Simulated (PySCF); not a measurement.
## Run report: C₂H₂BF₃, geometry relaxation

System: C₂H₂BF₃.
Method: PBE0-D3(BJ)/def2-SVP geometry optimisation, gas phase (PySCF 2.14.0).

It belongs to a series of runs on one base structure; here: H on C replaced by BF2.

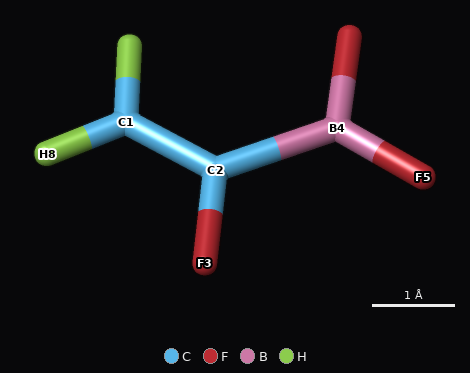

Fig. 1: The structure as given in the input (stick view, seen at a tilt; atoms are numbered from 1 in the order of the input). Bond lengths as drawn: B–C 1.60 Å, B–F 1.28 to 1.32 Å, C–C 1.30 Å, C–F 1.36 Å and C–H 1.06 to 1.10 Å.

### Input file
```
{"job": {"xc": "PBE0", "basis": "def2-SVP", "d3": "d3bj", "grid": 1, "shake": 0.01, "kind": "geom"}, "charge": 0, "multiplicity": 1}
C     -1.276240     0.007540     0.035210
C     -0.080230    -0.480230    -0.110450
F      0.012260    -1.797810    -0.414150
B      1.292150     0.328440     0.040090
F      2.452800    -0.194640    -0.104190
F      1.227940     1.616370     0.327390
H     -1.411930     1.071590     0.264850
H     -2.161620    -0.570410    -0.091210
```

The first line tells a small driver script what to run in PySCF; the rest is the geometry in Å.

Run as:
```bash
OMP_NUM_THREADS=1 python <driver script> task.json out
```

### Output
```
step   0  E = -401.17635707  max force = 0.046339
step   1  E = -401.17921650  max force = 0.015609
step   2  E = -401.18068239  max force = 0.004854
step   3  E = -401.18083272  max force = 0.004617
step   4  E = -401.18102536  max force = 0.001695
step   5  E = -401.18104586  max force = 0.000722
step   6  E = -401.18107136  max force = 0.000320
step   7  E = -401.18109458  max force = 0.000359
step   8  E = -401.18110654  max force = 0.000627
step   9  E = -401.18110851  max force = 0.000372
optimisation converged
```

### Trajectory as extended XYZ (Å, eV, eV/Å), 10 frames, from step=0 to step=9
```
8
Properties=species:S:1:pos:R:3:forces:R:3 step=0 energy=-10916.56471
C    -1.2762    0.0075    0.0352   -1.2503   2.2677   0.4332
C    -0.0802   -0.4802   -0.1105    2.3828  -1.2961  -0.3251
F     0.0123   -1.7978   -0.4142    0.4510   0.3546   0.0716
B     1.2921    0.3284    0.0401   -2.0835   0.3837   0.1198
F     2.4528   -0.1946   -0.1042    1.2788  -0.8204  -0.1996
F     1.2279    1.6164    0.3274   -0.0927   0.0125   0.0104
H    -1.4119    1.0716    0.2648    0.1016  -0.1641   0.0082
H    -2.1616   -0.5704   -0.0912   -0.7878  -0.7378  -0.1185
8
Properties=species:S:1:pos:R:3:forces:R:3 step=1 energy=-10916.64252
C    -1.2283    0.1840   -0.3321    0.0242  -0.8027   0.0619
C     0.0036   -0.3403   -0.4039   -0.2497   0.3026  -0.0521
F     0.2960   -1.3274   -1.2572   -0.1325  -0.0474   0.1698
B     1.1536    0.1197    0.5395    0.5098  -0.1418  -0.3531
F     2.3182   -0.5070    0.5227   -0.2610   0.1871   0.1409
F     0.9943    1.1407    1.3549   -0.0096  -0.0108   0.0689
H    -1.3962    1.0023    0.3598   -0.1131   0.1607   0.1543
H    -2.0881   -0.2882   -0.8304    0.2319   0.3522  -0.1907
8
Properties=species:S:1:pos:R:3:forces:R:3 step=2 energy=-10916.68241
C    -1.2364    0.1629   -0.3094   -0.0002   0.0327   0.1877
C     0.0006   -0.3392   -0.3845   -0.2496   0.0331  -0.0166
F     0.2431   -1.3383   -1.2366    0.2059  -0.1345  -0.0505
B     1.1844    0.1238    0.5217    0.1678  -0.1153   0.0557
F     2.3503   -0.4911    0.5378   -0.1698   0.0337  -0.1193
F     1.0232    1.1426    1.3404   -0.0601   0.1028   0.0205
H    -1.4561    0.9731    0.3881    0.0423   0.0035  -0.0136
H    -2.0562   -0.2499   -0.9043    0.0636   0.0439  -0.0639
8
Properties=species:S:1:pos:R:3:forces:R:3 step=3 energy=-10916.68650
C    -1.2397    0.1531   -0.2908   -0.0157  -0.0250  -0.2117
C    -0.0110   -0.3630   -0.3758    0.1451   0.0535   0.2374
F     0.2841   -1.3611   -1.2165   -0.1823   0.0824  -0.0415
B     1.1685    0.1221    0.5214    0.0585  -0.0555   0.0260
F     2.3357   -0.4833    0.5056   -0.0035   0.0567   0.0009
F     1.0068    1.1520    1.3288    0.0134   0.0003   0.0084
H    -1.4425    0.9629    0.4140    0.0643  -0.0517  -0.0375
H    -2.0490   -0.1985   -0.9336   -0.0797  -0.0607   0.0179
8
Properties=species:S:1:pos:R:3:forces:R:3 step=4 energy=-10916.69175
C    -1.2418    0.1512   -0.3002    0.0366   0.0871   0.0103
C    -0.0099   -0.3595   -0.3659   -0.0641  -0.0323   0.0021
F     0.2644   -1.3523   -1.2194    0.0419  -0.0243   0.0064
B     1.1724    0.1210    0.5320    0.0426  -0.0129  -0.0665
F     2.3423   -0.4777    0.4999   -0.0096   0.0372   0.0235
F     1.0150    1.1496    1.3424   -0.0033  -0.0347   0.0072
H    -1.4358    0.9659    0.3988   -0.0491  -0.0052   0.0043
H    -2.0535   -0.2142   -0.9344    0.0050  -0.0149   0.0127
8
Properties=species:S:1:pos:R:3:forces:R:3 step=5 energy=-10916.69230
C    -1.2395    0.1593   -0.3021   -0.0156  -0.0241  -0.0072
C    -0.0098   -0.3580   -0.3670   -0.0069   0.0255   0.0083
F     0.2604   -1.3539   -1.2183    0.0096  -0.0281   0.0046
B     1.1772    0.1191    0.5271    0.0202  -0.0069   0.0174
F     2.3502   -0.4736    0.5020   -0.0233   0.0085  -0.0371
F     1.0146    1.1386    1.3471   -0.0155   0.0201   0.0158
H    -1.4491    0.9740    0.3920    0.0228  -0.0021   0.0142
H    -2.0510   -0.2216   -0.9278    0.0088   0.0071  -0.0160
8
Properties=species:S:1:pos:R:3:forces:R:3 step=6 energy=-10916.69300
C    -1.2400    0.1588   -0.3030   -0.0059  -0.0064  -0.0067
C    -0.0109   -0.3596   -0.3646   -0.0045   0.0026   0.0113
F     0.2616   -1.3586   -1.2120    0.0036  -0.0075   0.0015
B     1.1758    0.1201    0.5283    0.0011  -0.0073   0.0044
F     2.3493   -0.4701    0.4929    0.0021   0.0165  -0.0142
F     1.0133    1.1374    1.3516   -0.0047   0.0010   0.0075
H    -1.4460    0.9725    0.3936    0.0065   0.0010  -0.0005
H    -2.0501   -0.2166   -0.9336    0.0019   0.0000  -0.0033
8
Properties=species:S:1:pos:R:3:forces:R:3 step=7 energy=-10916.69363
C    -1.2406    0.1594   -0.3044    0.0031   0.0085  -0.0060
C    -0.0132   -0.3632   -0.3592    0.0090  -0.0172   0.0038
F     0.2601   -1.3659   -1.2025   -0.0019   0.0020   0.0036
B     1.1750    0.1191    0.5304   -0.0176   0.0149  -0.0072
F     2.3533   -0.4590    0.4774    0.0185   0.0098   0.0015
F     1.0108    1.1292    1.3625   -0.0020  -0.0118   0.0055
H    -1.4439    0.9765    0.3891   -0.0053  -0.0029  -0.0040
H    -2.0484   -0.2122   -0.9401   -0.0037  -0.0034   0.0027
8
Properties=species:S:1:pos:R:3:forces:R:3 step=8 energy=-10916.69395
C    -1.2404    0.1621   -0.3077    0.0046   0.0018  -0.0008
C    -0.0152   -0.3665   -0.3534    0.0099  -0.0186  -0.0106
F     0.2560   -1.3759   -1.1899    0.0023   0.0098   0.0047
B     1.1752    0.1191    0.5316   -0.0322   0.0090   0.0019
F     2.3593   -0.4441    0.4577    0.0281   0.0088   0.0089
F     1.0078    1.1154    1.3799   -0.0009  -0.0119  -0.0041
H    -1.4434    0.9834    0.3807   -0.0080   0.0016  -0.0042
H    -2.0462   -0.2097   -0.9458   -0.0037  -0.0004   0.0041
8
Properties=species:S:1:pos:R:3:forces:R:3 step=9 energy=-10916.69401
C    -1.2400    0.1636   -0.3090    0.0038  -0.0028  -0.0011
C    -0.0162   -0.3687   -0.3513    0.0118  -0.0181  -0.0063
F     0.2533   -1.3808   -1.1849    0.0032   0.0055  -0.0002
B     1.1751    0.1175    0.5323   -0.0150   0.0191  -0.0006
F     2.3639   -0.4350    0.4502    0.0109   0.0004   0.0064
F     1.0053    1.1079    1.3868   -0.0088  -0.0043   0.0025
H    -1.4428    0.9874    0.3765   -0.0042  -0.0001  -0.0023
H    -2.0456   -0.2080   -0.9475   -0.0017   0.0002   0.0015
```

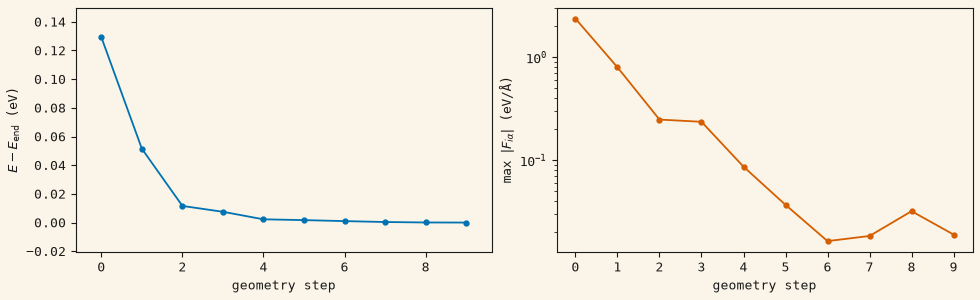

Fig. 2: Progress of the relaxation, step by step (steps are counted from 0).

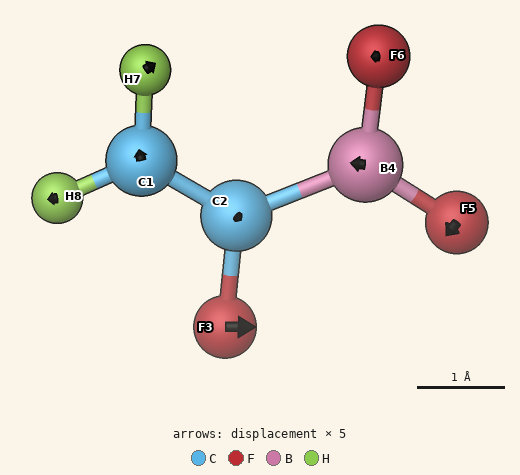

Fig. 3: The starting structure with the displacements as black arrows, magnified 5 times (ball-and-stick view, seen at an oblique angle). The two geometries are laid on each other by the best rigid fit. The atom that moves furthest after the best rigid fit is F3 (0.073 Å). Largest moves by element: F 0.073 Å, B 0.037 Å, H 0.030 Å, C 0.028 Å. Among the contacts that change: C2–B4 1.600 → 1.561 Å, C1–C2 1.300 → 1.335 Å, B4–F5 1.281 → 1.313 Å, C1–H8 1.065 → 1.093 Å. Among the angles that change: C1–C2–F3 116.9° → 120.4°, H7–C1–H8 116.6° → 119.1°, C2–B4–F5 124.1° → 121.6°. The energy falls by 0.129 eV in 9 geometry steps. The largest force component goes from 2.4 to 0.019 eV/Å. (Atoms are counted from 1 in the order of the input.)

### Key numbers

| quantity | value |
| --- | --- |
| outcome | converged |
| total energy | −401.181109 hartree |
| dipole moment | 1.71 D |
| point group | Cs |
| hardware | 1 CPU thread, shared host |
| wall time | 25 s |
| peak memory | 0.38 GiB |

Hardware used: one thread of Arm Neoverse V2. The machine was shared with other jobs.
